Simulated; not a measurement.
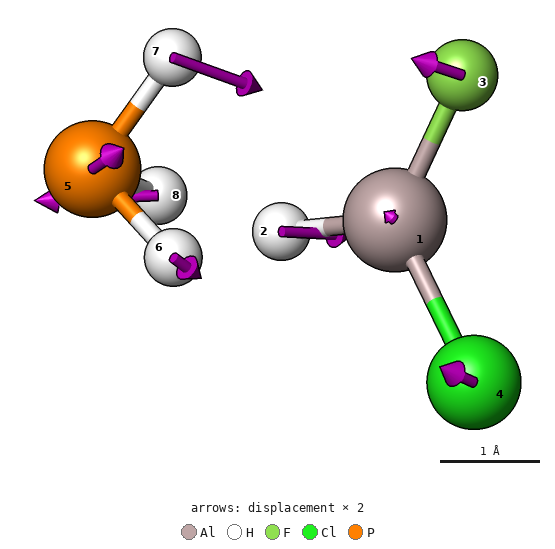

This is a relaxation of AlPH$_{4}$ClF. The starting structure is drawn; purple arrows show the displacements, magnified 2 times. The two geometries are superimposed by the best rigid fit.

Style: ball-and-stick. Shown at a tilt.

The run was meant to prepare an end point of a later path (reaction) calculation, from a guessed geometry; whether the relaxed structure still is that end point isn't judged here.

Theory: RKS CAM-B3LYP/def2-SVP. Set-up: no spin polarisation; force threshold 0.03 eV/Å; at most 50 steps.

### Describe the change and its energy.

H8 moves most after the best rigid fit: 0.64 Å. Largest moves by element: H 0.64 Å, F 0.33 Å, P 0.31 Å, Cl 0.26 Å, Al 0.08 Å. Some distances before and after: Al1–P5 3.477 → 3.401 Å, Al1–F3 1.655 → 1.661 Å, Al1–Cl4 2.084 → 2.090 Å. The energy falls by 19.5 kJ/mol in 14 accepted moves (15 points after the start). Largest force component: 0.5 eV/Å at the start, 0.028 eV/Å at the end. The line search rejected the trial step at point 14 of the run, counted from 0.

The CAM-B3LYP/def2-SVP relaxation behind this (8 atoms in its input) took 1.8 min (wall time) on 2 threads of AMD EPYC 7571, with a peak memory of 0.22 GiB. The command was `dft run input.yaml --threads 2 --pin off --max-ram 3072MiB --backend cpu --events-out ev --progress --plain --runs-dir out`. The host was shared, and the program was a development build.
